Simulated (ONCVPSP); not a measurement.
# Cu: generating and testing an ONCV potential

Task: generate the file, and judge it by its errors in other configurations, its logarithmic derivatives, its ghosts and its cutoff.

Program: ONCVPSP 4.0.1.1 (patched build). Reference atom: PBEsol, scalar-relativistic, spherical and spin-unpolarised. All values are calculated.

## (1) Settings

Typed settings, in words:

- element: copper (Cu, Z = 29)
- type: optimised norm-conserving Vanderbilt (ONCV)
- frozen core: [Ne]
- valence charge: 19
- reference configuration: 3s2 3p6 3d10 4s1
- partial waves: 3s+4s: rc 1.35 bohr, ncon 3, nbas 6, qcut 9 1/bohr, 2 projectors; 3p: rc 1.20 bohr, ncon 4, nbas 7, qcut 9.4 1/bohr, local; 3d: rc 1.40 bohr, ncon 4, nbas 9, qcut 8.4 1/bohr, 2 projectors, debl 3.7 Ha
- local potential: the p channel
- core correction: not asked for

An earlier all-electron run gives the scale for the radii.

All-electron outer shells of the reference configuration (PBEsol, scalar-relativistic, ld1.x):

```csv
shell,level (eV),outermost node (bohr),outermost maximum (bohr)
2p,-916.42,–,0.16
3s,-114.40,0.29,0.61
3p,-72.00,0.26,0.62
3d,-5.06,–,0.60
4s,-4.61,0.89,2.27
4p,-0.64,0.98,3.56
```

## (2) Generation

Cu.dat

```
# ATOM AND REFERENCE CONFIGURATION
# atsym  z   nc   nv     iexc    psfile
  Cu 29.00    3    4  -116133      upf
#
#   n    l    f
    1    0    2.00
    2    0    2.00
    2    1    6.00
    3    0    2.00
    3    1    6.00
    3    2   10.00
    4    0    1.00
#
# PSEUDOPOTENTIAL AND OPTIMIZATION
# lmax
    2
#
#   l,   rc,      ep,       ncon, nbas, qcut
    0    1.35    0.00    3    6    9.00
    1    1.20    0.00    4    7    9.40
    2    1.40    0.00    4    9    8.40
#
# LOCAL POTENTIAL
# lloc, lpopt,  rc(5),   dvloc0
    1    5    1.20    0.00
#
# VANDERBILT-KLEINMAN-BYLANDER PROJECTORs
# l, nproj, debl
    0    2    3.30
    1    0    2.40
    2    2    3.70
#
# MODEL CORE CHARGE
# icmod, fcfact, rcfact
    0    0.00    0.00
#
# LOG DERIVATIVE ANALYSIS
# epsh1, epsh2, depsh
   -6.00    5.00    0.04
#
# OUTPUT GRID
# rlmax, drl
    6.00    0.01
#
# TEST CONFIGURATIONS
# ncnf
    4
# nvcnf
#   n    l    f
    4
    3    0    2.00
    3    1    6.00
    3    2   10.00
    4    0    0.00
#
    4
    3    0    2.00
    3    1    6.00
    3    2    9.00
    4    0    0.00
#
    4
    3    0    2.00
    3    1    6.00
    3    2    8.00
    4    0    0.00
#
    5
    3    0    2.00
    3    1    6.00
    3    2   10.00
    4    0    0.00
    4    1    1.00
#
```

Launch:

```
oncvpsp.x < Cu.dat > Cu.out
```

The output, Cu.out (without the consistency checks and plot data):

```text
ONCVPSP  (Optimized Norm-Conservinng Vanderbilt PSeudopotential)
scalar-relativistic version 4.0.1.1, modified

#   n    l    f        energy (Ha)
    1    0    2.00    -3.2497347E+02
    2    0    2.00    -3.9007500E+01
    2    1    6.00    -3.3677990E+01
    3    0    2.00    -4.2042910E+00
    3    1    6.00    -2.6459231E+00
    3    2   10.00    -1.8594224E-01
    4    0    1.00    -1.6936025E-01

Reference configufation results
  iterations    41
  all-electron total energy (Ha)   -1.65349048D+03

Begin loop to  construct optimized pseudo wave functions
and semi-local pseudopoentials for all angular momenta

Calculating optimized projector #   1

 for l=   0

    Fraction of norm inside rc  0.975457
    Optimizing pswf for qcut=   9.01 a_B^-1,  ecut=  40.61 Ha
    Residual kinetic energy error=  1.25D-06 Ha

    Energy error per electron        Cutoff
         Ha          eV             Ha
         0.01000     0.27211       12.89
         0.00100     0.02721       16.23
         0.00010     0.00272       25.58
         0.00001     0.00027       33.62

Calculating optimized projector #   2

 for l=   0

    Fraction of norm inside rc  0.049274
    Optimizing pswf for qcut=   9.01 a_B^-1,  ecut=  40.61 Ha
    Residual kinetic energy error=  9.09D-07 Ha

    Energy error per electron        Cutoff
         Ha          eV             Ha
         0.01000     0.27211        8.70
         0.00100     0.02721       12.79
         0.00010     0.00272       26.68
         0.00001     0.00027       34.35

Calculating optimized projector #   1

 for l=   1

    Fraction of norm inside rc  0.914321
    Optimizing pswf for qcut=   9.39 a_B^-1,  ecut=  44.08 Ha
    Residual kinetic energy error=  1.86D-04 Ha

    Energy error per electron        Cutoff
         Ha          eV             Ha
         0.01000     0.27211       32.33
         0.00100     0.02721       39.06
         0.00010     0.00272       55.56
         0.00001     0.00027      102.40

   Wellstate for l =  2  n =  5
     eigenvalue =   3.5141
     asymptotic potential =   4.0141
     half-point radius =  2.6720

Calculating optimized projector #   1

 for l=   2

    Fraction of norm inside rc  0.784497
    Optimizing pswf for qcut=   8.40 a_B^-1,  ecut=  35.24 Ha
    Residual kinetic energy error=  3.93D-03 Ha

    Energy error per electron        Cutoff
         Ha          eV             Ha
         0.01000     0.27211       32.53
         0.00100     0.02721       93.61
         0.00010     0.00272      160.06
         0.00001     0.00027      257.39

Calculating optimized projector #   2

 for l=   2

    Fraction of norm inside rc  0.143628
    Optimizing pswf for qcut=   8.40 a_B^-1,  ecut=  35.24 Ha
    Residual kinetic energy error=  1.91D-02 Ha

    Energy error per electron        Cutoff
         Ha          eV             Ha
         0.01000     0.27211       38.71
         0.00100     0.02721      164.12
         0.00010     0.00272      200.96
         0.00001     0.00027      248.01

Construct Vanderbilt / Kleinmman-Bylander projectors

B matrix Hermiticity error, ll=   0
   1   2    4.1917E-04

  Orthonormal projector coefficients  9.7964E+00  2.9447E+00

B matrix Hermiticity error, ll=   2
   1   2   -3.8392E-04

  Orthonormal projector coefficients -8.8543E+00 -3.6755E+00

Pseudoatom total energy -188.363948

Diagnostic tests using Vanderbilt-Kleinman-Bylander pseudopotentials
  1 or more projectors used as specified by nproj input data

   l    rcore       rmatch      e in        delta e   norm test  slope test

   0   1.3525947   1.3936624  -4.2042910   0.0000086   1.0002318   1.0002038
   0   1.3525947   1.3936624  -0.1693602   0.0000052   1.0000444   1.0000210

   1   1.2000741   1.2365110  -2.6459231  -0.0000038   0.9999956   1.0000031

   2   1.4020244   1.4445929  -0.1859422  -0.0000055   1.0001167   1.0001199
   2   1.4020244   1.4445929   3.5140578   0.0000922   1.0001728   1.0001728

 Testing for bound ghosts
   n   l    E NL Schr. Eq   E Basis Diag.   E Cutoff

   1   0       -4.204282       -4.204248     70.51
   2   0       -0.169355       -0.051959     70.51

   3   2       -0.185948       -0.181828    225.55

 Testing for highly-localized positive-energy ghosts
       l    <radius>/rc     E Basis Diag.   E Cutoff

Test configuration 0

   n   l     f        eae           eps        diff
   1   0  2.0000 -324.97347039
   2   0  2.0000  -39.00749990
   2   1  6.0000  -33.67798976
   3   0  2.0000   -4.20429104   -4.20428240    8.64D-06
   3   1  6.0000   -2.64592314   -2.64592697   -3.83D-06
   3   2 10.0000   -0.18594224   -0.18594772   -5.48D-06
   4   0  1.0000   -0.16936025   -0.16935500    5.25D-06

    Total energies and differences
      AE_ref= -1.65349048D+03  AE_tst= -1.65349048D+03  dif=  0.00D+00
      PS_ref= -1.88363948D+02  PS_tst= -1.88363948D+02  dif= -1.22D-11
      PSP excitation error=  1.22D-11

Test configuration 1

   n   l     f        eae           eps        diff
   1   0  2.0000 -325.28907822
   2   0  2.0000  -39.31314948
   2   1  6.0000  -33.98450218
   3   0  2.0000   -4.51954537   -4.51973339   -1.88D-04
   3   1  6.0000   -2.96243084   -2.96207431    3.57D-04
   3   2 10.0000   -0.50135177   -0.50187099   -5.19D-04

    Total energies and differences
      AE_ref= -1.65349048D+03  AE_tst= -1.65319260D+03  dif=  2.98D-01
      PS_ref= -1.88363948D+02  PS_tst= -1.88066379D+02  dif=  2.98D-01
      PSP excitation error=  3.09D-04

Test configuration 2

   n   l     f        eae           eps        diff
   1   0  2.0000 -325.91458699
   2   0  2.0000  -39.95090070
   2   1  6.0000  -34.62084051
   3   0  2.0000   -5.14282741   -5.14210840    7.19D-04
   3   1  6.0000   -3.58067272   -3.58010441    5.68D-04
   3   2  9.0000   -1.08797326   -1.08645535    1.52D-03

    Total energies and differences
      AE_ref= -1.65349048D+03  AE_tst= -1.65240935D+03  dif=  1.08D+00
      PS_ref= -1.88363948D+02  PS_tst= -1.87283085D+02  dif=  1.08D+00
      PSP excitation error=  2.70D-04

Test configuration 3

psatom: WARNING lschvkbb convergence error n,l,iter=   3   2   3
ea(ii),et,emin,emax -1.859477E-01 -2.045425E-01 -2.045425E-01 -2.045425E-01
run_config: WARNING for fully non-local PS atom, stg. 1
 WARNING no output for configuration 4

Test configuration 4

   n   l     f        eae           eps        diff
   1   0  2.0000 -325.05156589
   2   0  2.0000  -39.07983274
   2   1  6.0000  -33.75075676
   3   0  2.0000   -4.28271452   -4.28351851   -8.04D-04
   3   1  6.0000   -2.72499099   -2.72543042   -4.39D-04
   3   2 10.0000   -0.26382359   -0.26471627   -8.93D-04
   4   1  1.0000   -0.06264015   -0.06248320    1.57D-04

    Total energies and differences
      AE_ref= -1.65349048D+03  AE_tst= -1.65333717D+03  dif=  1.53D-01
      PS_ref= -1.88363948D+02  PS_tst= -1.88210417D+02  dif=  1.54D-01
      PSP excitation error= -2.24D-04
```

Wall time 4.4 s (1 thread of Neoverse-N1, shared host).

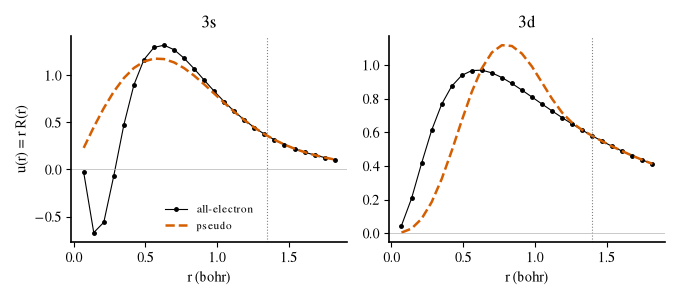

All-electron and pseudo partial waves (3s, 3d), with the matching radii dotted. The curves join 26 sampled radii, too few to resolve the innermost nodes.

## (3) Transferability, from the output's test configurations

1 test gave no usable energy difference (3s2 3p6 3d8 4s0).

Excitation and ionisation energies from 3s2 3p6 3d10 4s1, with the error of the potential.

| valence configuration | charge | ΔE all-electron (eV) | error AE − PS (meV) |
| --- | --- | --- | --- |
| 3s2 3p6 3d10 4s0 | +1 | 8.106 | +8.4 |
| 3s2 3p6 3d9 4s0 | +2 | 29.419 | +7.3 |
| 3s2 3p6 3d10 4s0 4p1 | 0 | 4.172 | -6.1 |

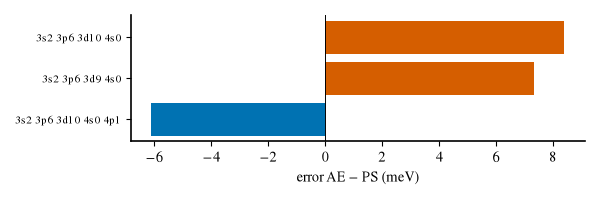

Error of the potential in each test configuration.

## (4) Does it scatter like the atom?

Taken from the files of the generation run. The phase is arctan(r·R′/R) of the radial function R, unwrapped, with energies in Ha. A pole is an energy at which the radial function vanishes at the test radius. The pseudo phase is shifted by a multiple of π to meet the all-electron one at the reference energy. Levels narrower than the energy grid can be missing from the poles. The last column is the largest difference on the grid between −0.5 and +0.5 Ha.

| channel | radius (bohr) | reference (Ha) | poles AE | poles PS | window around the reference with phases within 0.05 rad (Ha) | largest difference near zero (rad) |
| --- | --- | --- | --- | --- | --- | --- |
| s | 1.37 | -0.17 | -3.89 | -3.89 | the whole range | 0.000 |
| p | 1.21 | -2.65 | -1.79 | -1.79 | the whole range | 0.006 |
| d | 1.42 | -0.19 | 0.42 | 0.42 | the whole range | 0.000 |

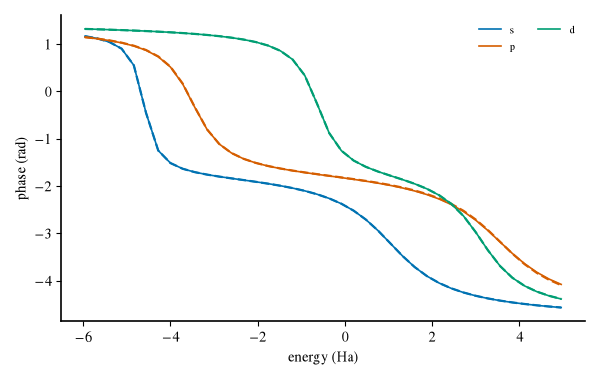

Phases by channel: all-electron solid, pseudo dashed.

## (5) Plane-wave cutoff and ghosts

From the same output: the cutoffs (Ha) at which the residual kinetic energy of the hardest occupied pseudo-wave falls to 1 and 0.1 mHa per electron are 94 Ha and 160 Ha.

The program's own ghost test: no bound ghost flagged; no localised positive-energy state flagged.

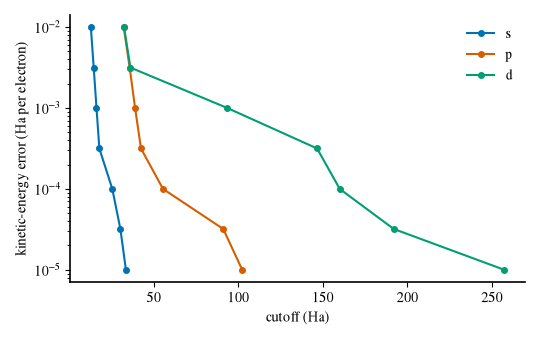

Convergence profile of the first projector's wave in each channel.

## (6) Results

```
                                                quantity                                             value
  cutoffs for 1 and 0.1 mHa per electron, occupied waves                                  94 Ha and 160 Ha
                                            bound ghosts                                        none found
                                          GHOST(+) flags                                none at low energy
                            largest test error (AE − PS)  +8.4 meV, for 3s2 3p6 3d10 4s0 (1 test unsolved)
largest phase difference near zero energy, channels read                                         0.006 rad
```

In words: By total energies transferability is good where solved: the largest error is 8.4 meV on 8.1 eV, for 3s2 3p6 3d10 4s0. Of the tests 1 gave no usable energy difference, which is a warning in itself. The potential is very hard: the looser tolerance needs 94 Ha. At the looser tolerance the 3d wave is the slowest; 3p needs 39 Ha. The program's ghost test flags no bound state. Near zero energy the phases of the channels with partial waves agree within 0.006 rad.
